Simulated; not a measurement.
Input file:

```
crystal:
  periodic: [false, false, false]
  atoms:
    - {symbol: C, position_ang: [0.148676, 1.855269, -0.254714]}
    - {symbol: Cd, position_ang: [0.323329, -1.283440, 0.607042]}
    - {symbol: O, position_ang: [-0.542295, -3.052438, 0.607668]}
    - {symbol: S, position_ang: [1.305860, 0.827837, 0.718619]}
    - {symbol: H, position_ang: [0.557990, 2.875367, -0.237808]}
    - {symbol: H, position_ang: [0.083007, 1.531717, -1.302680]}
    - {symbol: H, position_ang: [-0.857523, 1.884281, 0.185528]}
    - {symbol: H, position_ang: [-0.262527, -3.585589, -0.145197]}
basis:
  gaussian: {orbitals: def2-TZVPD}
hamiltonian: {xc: {name: PBE0}}
output: {forces: true, orbitals: {seedname: orbitals}}
```

Launched as:

```sh
dft run input.yaml --threads 2 --pin off --max-ram 5220MiB --events-out events.jsonl --progress --plain --runs-dir runs
```

Geometry: PBE0-D4/def2-SVP; core potentials replace the inner electrons of Cd.

The calculation used isolated molecule in a Gaussian basis; Kohn-Sham density functional theory, functional PBE0.

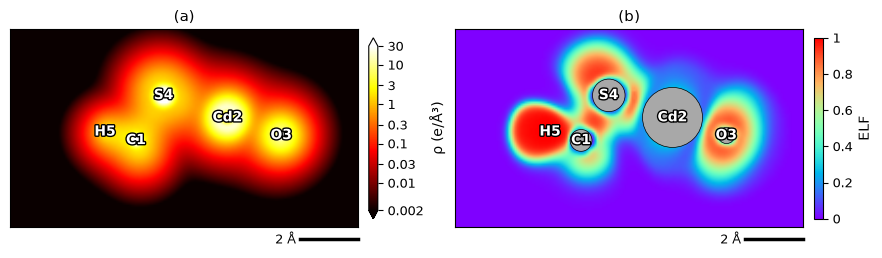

CH₄CdOS. (a) electron density; (b) electron localisation function on the plane of atoms C1, S4 and Cd2. Grey discs cover the atomic cores in the ELF map.

> Interpret the plot.

- The section cuts through C, Cd, O, S and H sites.
- C–S (1.83 Å): ρ is about 1.2 e/Å³ halfway; the ELF peaks at about 0.90 between the atoms: a covalent bond.
- Cd–O (1.97 Å): ρ is about 0.82 e/Å³ halfway; the ELF peaks at about 0.85 in the valence shell of O, 0.6 Å from its nucleus, and drops to about 0.15 between the two atoms.
- Cd–S (2.33 Å): ρ at the midpoint is about 0.62 e/Å³; the ELF peaks at about 0.85 in the valence shell of S, 0.9 Å from its nucleus, and is about 0.45 at the midpoint.
- C–H (1.10 Å): the density is about 2 e/Å³ at the midpoint; the ELF climbs to about 1 towards the hydrogen, as it does in any bond to H: a covalent bond by its length.
- The ELF also peaks beside O3 and S4, away from the bonds: lone-pair regions.

The run behind this (8 atoms in its input) needed 6.3 s of wall time on 2 threads of Arm Neoverse V1. The host was shared, so the time is rough. The program was a development build.
